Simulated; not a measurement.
# BaH₂: crystal structure

BaH₂ in the tetragonal space group P4₂/mnm; a = 5.774 Å and c = 4.345 Å. Cell and atoms were relaxed with PBEsol.

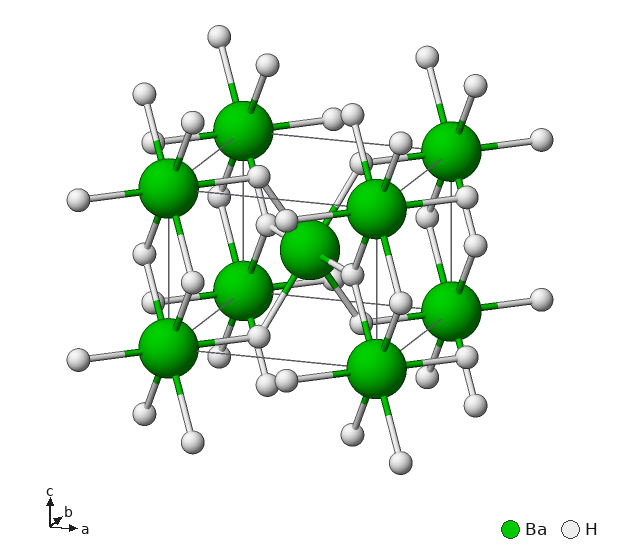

The frame is the conventional cell. Atoms beyond the cell are drawn where they complete the neighbours of those inside.

**How many H atoms surround each Ba, and how far away?** Six H, 2.60–2.63 Å away.

**And seen from H: to which atoms is it bound?** To three Ba.

**Which formula do these two numbers give?** Each Ba has 6 bonds to H and each H has 3 to Ba, so there are 6/3 = 2 H for each Ba: BaH₂.

This arrangement was built for the calculation; it isn't taken from a measured crystal.

Measured cost: 5.2 s on 8 threads of Arm Neoverse V2, shared host (cell relaxation, PBEsol, BaH2, 6 atoms, k-mesh 4×4×6, cutoff 420 eV).
